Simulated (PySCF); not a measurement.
# C$_{7}$H$_{8}$O$_{2}$Si (SMILES C=C=C(C#C[SiH2]C)C(=O)O): what the fields show

Input

```
{"job": {"kind": "nmr", "xc": "PBE0", "basis": "pcSseg-1"}, "charge": 0, "multiplicity": 1}
C      3.004058    -2.102215    -1.691451
C      2.261882    -1.135671    -1.277813
C      1.512047    -0.137652    -0.857465
C      0.294821    -0.352830    -0.164066
C     -0.745918    -0.517286     0.427358
Si    -2.342936    -0.740396     1.330750
C     -3.059484     0.974878     1.711216
C      1.938396     1.262905    -1.104763
O      2.936509     1.588994    -1.695257
O      1.077663     2.151610    -0.588981
H      2.882466    -2.533242    -2.672710
H      3.784999    -2.522376    -1.077399
H     -2.068375    -1.468921     2.576795
H     -3.249403    -1.506099     0.464168
H     -3.237154     1.540571     0.800802
H     -2.381424     1.554680     2.331469
H     -4.005322     0.896438     2.240479
H      1.388418     3.052931    -0.764790
```

Command:

```sh
OMP_NUM_THREADS=1 python probes_run.py task.json out
```

Geometry: GFN2-xTB.

The calculation used PBE0/pcSseg-1, SCF density, gas phase, non-relativistic (PySCF 2.14.0).

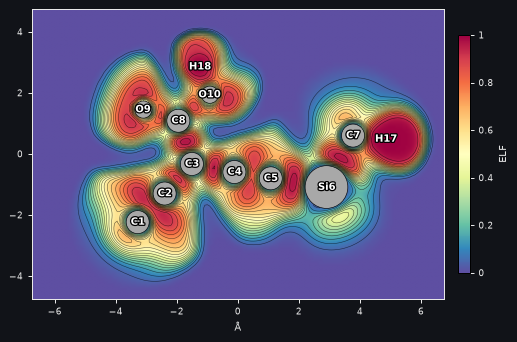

Figure 1. Electron localisation function on the plane of atoms Si6, C7 and H17. Grey discs cover the atomic cores.

Question: Interpret the plot.

Answer: The section cuts through C, Si, O and H sites.
C–O (1.20 Å): the ELF peaks at about 0.85 between the atoms; a short, multiple covalent bond.
C–C (1.21 Å): the ELF peaks at about 0.85 between the atoms; a short, multiple covalent bond.
C–Si (1.85 Å): the ELF peaks at about 0.95 between the atoms; a shared electron pair.
O–H (0.97 Å): the ELF climbs to about 1 towards the hydrogen, as it does in any bond to H; a covalent bond by its length.
C–C (1.29 Å): the ELF peaks at about 0.90 between the atoms (a multiple bond).
The ELF also peaks beside O9, away from the bonds: lone-pair regions.

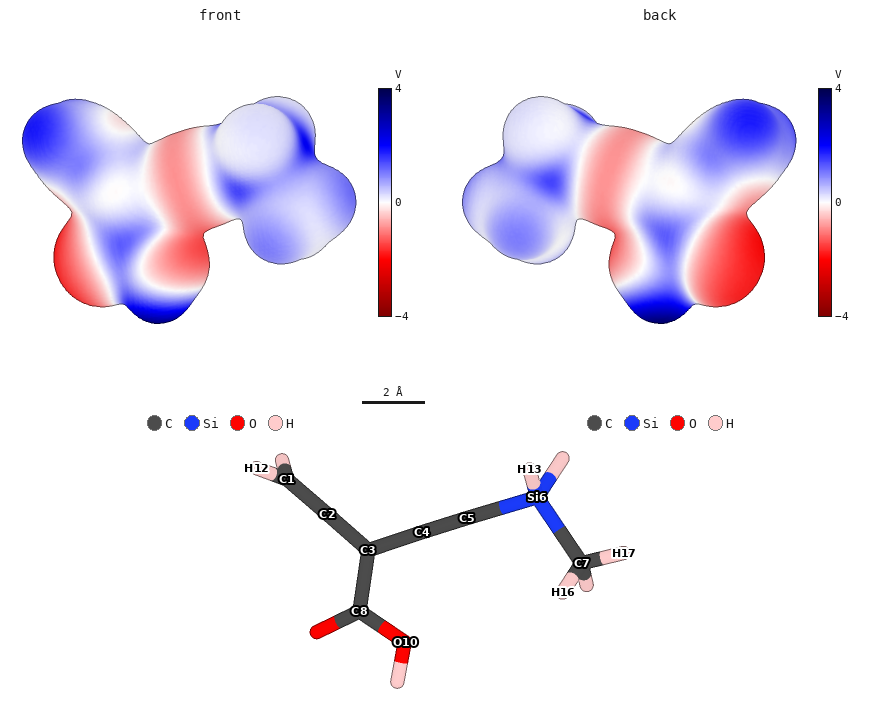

Figure 2. The electrostatic potential painted on the density surface at 0.004 e/bohr³, seen from the front and from behind; red is negative and blue positive. The bare structure is drawn below in the same view.

Question: Where is the surface potential most negative and most positive?

Answer: The most negative region (about −1.9 V) lies over O9, the most positive (about +3.4 V) over H18. O9 is a likely acceptor of a hydrogen bond.

The PBE0/pcSseg-1 NMR shielding run behind this (18 atoms in its input) took 54 s of wall time on one thread of Arm Neoverse V2, with a peak memory of 1 GiB. The host was shared with other jobs, which can slow a run.
